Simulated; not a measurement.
PtAs: single-point calculation

The run: single-point calculation of PtAs (Pmma, 4 atoms in the cell). Method and program: DFT PBE, scalar-relativistic, plane waves, PAW, no spin polarisation.

The structure was built on a prototype by a generator; it need not be a known phase. It belongs to a series of runs on one base structure; here: AuCd (B19) type (Pmma, No. 51). Figures and captions count atoms from 1; the log counts them from 0 in places.

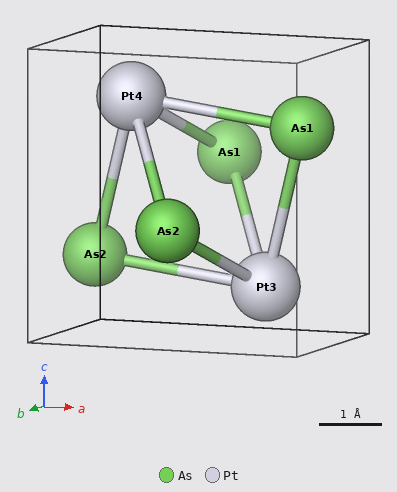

The input geometry (ball-and-stick view of the cell of the calculation, seen at an oblique angle; atoms are numbered from 1 in the order of the input).

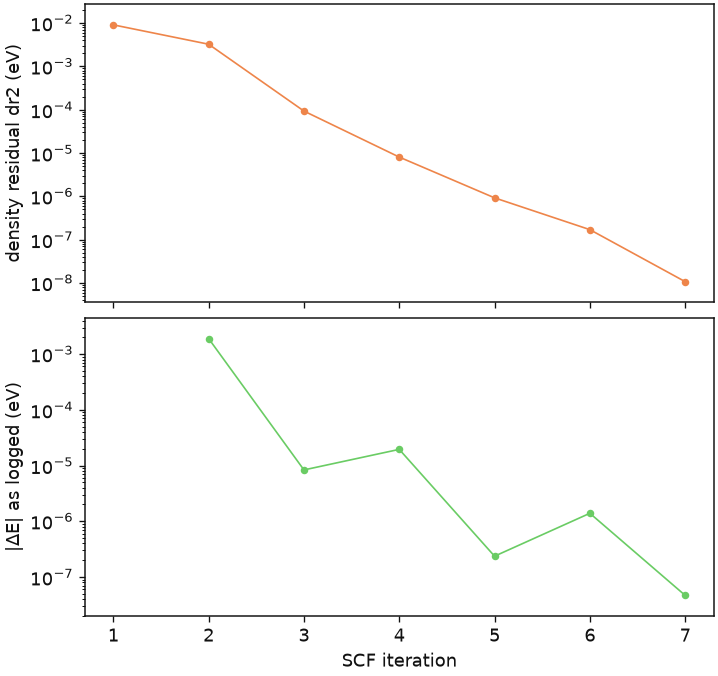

Convergence of the self-consistent field: density residual dr2 and size of the energy change against the SCF iteration. The residual falls at every step.

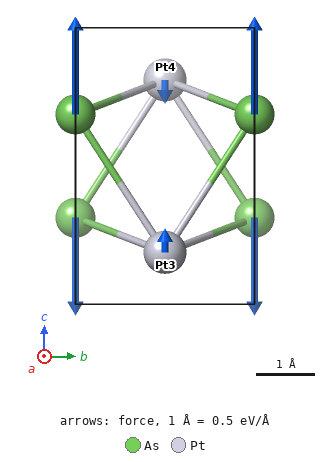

Forces on the atoms as blue arrows (ball-and-stick view of the cell of the calculation, along the a axis; atoms are numbered from 1 in the order of the input). The largest act on As1, As2 (0.86 eV/Å). The geometry is not a stationary point of this energy.

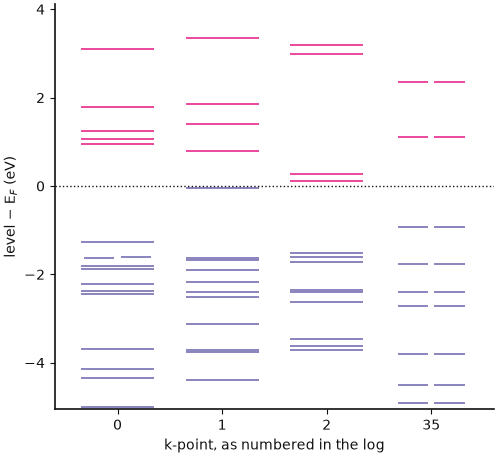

Kohn–Sham levels near the Fermi level (dotted) at the few k-points that the log prints; levels within 0.02 eV of each other stand side by side. The system is metallic on the full mesh.

The input and output of the run follow.

**Input**
```yaml
crystal:
  lattice:
    - [4.7467846409, 0.0, 0.0]
    - [0.0, 3.1412545417, 0.0]
    - [0.0, 0.0, 4.8465070073]
  atoms:
    - { symbol: As, position: [0.75, 0.0, 0.687] }
    - { symbol: As, position: [0.25, 0.0, 0.313] }
    - { symbol: Pt, position: [0.75, 0.5, 0.188] }
    - { symbol: Pt, position: [0.25, 0.5, 0.812] }
basis:
  ecutwfc: 420
kpoints:
  mp_grid: { grid: [4, 6, 4] }
hamiltonian:
  xc: pbe
scf:
  occupations: { method: gaussian, width: 0.1 }
  lower_state_search: "off"
output:
  forces: true
  stress: true
  eigenvalues: true
```

Command:
```bash
dft run input.yaml --threads 1 --pin off --max-ram 2560MiB --backend cpu --events-out ev --progress --plain --runs-dir out
```

**What the program printed**
```
Engine: dft, x86_64-unknown-linux-gnu
Pseudopotentials: kind: paw
Pseudopotential: As, paw, valence charge 15, recommended cutoff 420 eV (normal), As.paw
Pseudopotential: Pt, paw, valence charge 18, recommended cutoff 420 eV (normal), Pt.paw
Functional definition: PBE
  parameter kappa = 0.804
  parameter beta = 0.06672455060314922
  exchange = pbe_x(kappa = kappa, mu = beta*pi^2/3)
  correlation = pbe_c(beta = beta)
Crystal: 4 atoms, lattice volume = 72.266 Å³
Basis set: ecut = 420 eV, 1433 PW (Γ), exchange–correlation on 64×48×72 points (8 copies of the dense FFT grid, shifted against one another)
Bands: 40, of which v1, the nominal top of the filled ones, is band 33 counted from 1 (32 counted from 0)
Symmetry: 8 space group operations
Space group: Pmma (ITA 51), of the structure as read, at distance tolerance 4.2e-5 Å
k-points: 36 of 96
Non-local potential: As, projectors of the file, l = 0: 2, l = 1: 2, l = 2: 3, l = 3: 1
Non-local potential: Pt, projectors of the file, l = 0: 3, l = 1: 2, l = 2: 2, l = 3: 1
PAW form: soft (Blöchl's): semilocal exchange-correlation on the pseudo side does not see the compensation charge
PAW one-centre angular grid: As, 590 points (default); XC on 64 Gauss nodes
PAW one-centre angular grid: Pt, 590 points (default); XC on 64 Gauss nodes
Initial density: superposition of atomic densities (neutral atoms: chi_scale 0, normalization atom), corrected by the library's trained network
Initial wavefunctions: pseudopotential atomic-orbital guess
Functional: x = pbe(κ = 0.804, μ = 0.2195149727645171), c = pbe(β = 0.06672455060314922)
SCF iter   1: F=—  HF=-34757.961744 eV  |F-HF|=—  |Δ(HF+E_count)|=         —  Δρ=4.23e-3  dr2=9.10e-3  ethr=1.77e-3  ⟨swp⟩=5.3  Hψ=4808  notcnv=0
preconditioner: auto → Kerker (q_TF=auto, 2.687 Å⁻¹)  [metal: Δε(μ)=0.012 eV  Ē_g=7.958 eV  σ=0.100 eV  W_gap=0.07  n_scr=22 (ndim 8)  ℏωp=23.9 eV  f_vac=0.000  D(μ)=1.96/eV (n_scr^D=10)]
SCF iter   2: F=—  HF=-34757.963649 eV  |F-HF|=—  |Δ(HF+E_count)|=   1.90e-3  Δρ=2.41e-3  dr2=3.25e-3  ethr=1.38e-5  ⟨swp⟩=2.0  Hψ=2151  notcnv=0
SCF iter   3: F=—  HF=-34757.963641 eV  |F-HF|=—  |Δ(HF+E_count)|=   8.34e-6  Δρ=3.03e-4  dr2=9.30e-5  ethr=4.92e-6  ⟨swp⟩=2.0  Hψ=1813  notcnv=0
SCF iter   4: F=—  HF=-34757.963622 eV  |F-HF|=—  |Δ(HF+E_count)|=   1.95e-5  Δρ=9.01e-5  dr2=8.05e-6  ethr=1.41e-7  ⟨swp⟩=2.2  Hψ=2008  notcnv=0
SCF iter   5: F=—  HF=-34757.963621 eV  |F-HF|=—  |Δ(HF+E_count)|=   2.36e-7  Δρ=3.10e-5  dr2=9.22e-7  ethr=1.22e-8  ⟨swp⟩=2.0  Hψ=2263  notcnv=0
SCF iter   6: F=—  HF=-34757.963620 eV  |F-HF|=—  |Δ(HF+E_count)|=   1.39e-6  Δρ=1.68e-5  dr2=1.70e-7  ethr=1.40e-9  ⟨swp⟩=2.0  Hψ=2222  notcnv=0
SCF iter   7: F=-34757.963620 eV  HF=-34757.963620 eV  |F-HF|=5.73e-9  |Δ(HF+E_count)|=   4.67e-8  Δρ=3.33e-6  dr2=1.07e-8  ethr=1.52e-10  ⟨swp⟩=7.1  Hψ=5252  notcnv=0
SCF 1 converged in 7 iterations: F = -34757.963620 eV  dr2 = 1.07e-8
  greatest PAW one-centre occupation: 1.000 electrons in one spin orbital (limit 2), on the Pt atom at site 3 (counted from 0), in its partial waves of l = 0
SCF converged after 7 iterations
Free energy (F): -34757.963620 eV
Harris-Foulkes:  -34757.963620 eV  (|F-HF|=5.73e-9)
Internal energy: -34757.953967 eV  (E = F + TS)
E sigma→0 (E₀):  -34757.958794 eV
Entropy (-TS):   -0.009653 eV (-2.413 meV/atom)
Fermi energy:    16.102416 eV
--- Per-component energies (eV) ---
  E_band       = -810.799134
  E_kinetic    = 1474.989576
  E_local      = -6267.927491  (includes V_loc(G=0)·N_el)
  E_nonlocal   = -939.252172
  E_hartree    = 2896.577259
  E_xc         = -679.249926
  E_vxc        = -760.266971  (∫ρ·V_xc dr)
  E_paw        = -22577.529018  (= ΣΔE_a)
  E_vpaw       = -111.493826  (= ΣTr[D̂ρ^β])
  E_aug_tail   = 0.000423  (compensation charges beyond the density's cutoff)
  E_ewald      = -8665.562617
  E_smearing   = -0.009653  (= −TS)
  E_closure    = -0.000000  (closes the sum)
  Σ components = -34757.963620   (vs F -34757.963620, Δ=0.00e0)
--- Forces (eV/Å), atoms counted from 1 ---
  atom   1  As     0.00000000     0.00000000     0.85880970
  atom   2  As     0.00000000     0.00000000    -0.85880970
  atom   3  Pt     0.00000000     0.00000000     0.21167571
  atom   4  Pt     0.00000000     0.00000000    -0.21167571
  max |Σ_I F_I| component: 0.00e0 eV/Å
--- Stress (GPa, compression-positive) ---
       -8.455538       0.000000       0.000000
        0.000000     -10.420627       0.000000
        0.000000       0.000000     -10.049999
  P = ⅓ Tr σ = -9.6421 GPa (-96.421 kbar)
--- Band table (eV; the first three rows and the last of 36) ---
  k-point 0: bands = ["-81.9116", "-81.9080", "-36.2020", "-36.1876", "-36.1518", "-36.1375", "-36.1021", "-36.0932", "-20.3281", "-20.3179", "-20.3175", "-20.3122", "-20.3062", "-20.3057", "-20.3013", "-20.2980", "-20.2969", "-20.2922", "2.4359", "5.1416", "11.0181", "11.1064", "11.7661", "11.9703", "12.4071", "13.6515", "13.7219", "13.8951", "14.2269", "14.2848", "14.4768", "14.4878", "14.8311", "17.0540", "17.1702", "17.3441", "17.8819", "19.2120", "23.4347", "24.2520"]
  k-point 1: bands = ["-81.9116", "-81.9081", "-36.2012", "-36.1865", "-36.1532", "-36.1382", "-36.1020", "-36.0933", "-20.3279", "-20.3180", "-20.3168", "-20.3121", "-20.3063", "-20.3054", "-20.3011", "-20.2980", "-20.2969", "-20.2929", "2.7372", "4.9261", "10.1460", "10.9399", "11.7131", "12.3350", "12.3973", "12.9795", "13.5984", "13.6972", "13.9309", "14.1974", "14.4355", "14.4725", "16.0474", "16.8886", "17.5022", "17.9488", "19.4454", "20.2438", "23.7392", "24.3407"]
  k-point 2: bands = ["-81.9115", "-81.9081", "-36.2005", "-36.1853", "-36.1546", "-36.1389", "-36.1018", "-36.0934", "-20.3277", "-20.3181", "-20.3161", "-20.3120", "-20.3063", "-20.3051", "-20.3008", "-20.2980", "-20.2969", "-20.2935", "3.1989", "4.4941", "10.3724", "10.4772", "10.8683", "12.3888", "12.4766", "12.6311", "13.4784", "13.7098", "13.7504", "14.3757", "14.4937", "14.5859", "16.2219", "16.3696", "19.0819", "19.2987", "20.7146", "21.2383", "22.8459", "23.9676"]
  k-point 35: bands = ["-81.9082", "-81.9082", "-36.1934", "-36.1934", "-36.1566", "-36.1566", "-36.1361", "-36.1361", "-20.3160", "-20.3160", "-20.3149", "-20.3149", "-20.3048", "-20.3048", "-20.2991", "-20.2991", "-20.2938", "-20.2938", "5.3949", "5.3949", "11.1885", "11.1885", "11.5950", "11.5950", "12.3091", "12.3091", "13.3799", "13.3799", "13.7133", "13.7133", "14.3398", "14.3398", "15.1763", "15.1763", "17.2197", "17.2197", "18.4510", "18.4510", "23.9976", "23.9976"]
```

**Results in brief**

| quantity | value |
| --- | --- |
| outcome | converged |
| space group (tolerance 0.01 Å) | Pmma (51) |
| electrons treated | 66 |
| free energy | −34757.9636 eV |
| Fermi energy | 16.102 eV |
| gap on the k-point mesh | none (metallic) |
| pressure | −9.64 GPa |
| largest force (length of the vector) | 0.859 eV/Å |
| hardware | 1 thread of Intel Xeon @ 2.90GHz (Ice Lake), 192 GiB of memory available, shared host |
| wall time | 4.8 s |
| peak memory | 0.43 GiB |

**Remarks**

Spin–orbit coupling is left out, which matters for Pt. The cell is under a tension of 9.6 GPa at this level, so it is not at its equilibrium volume.
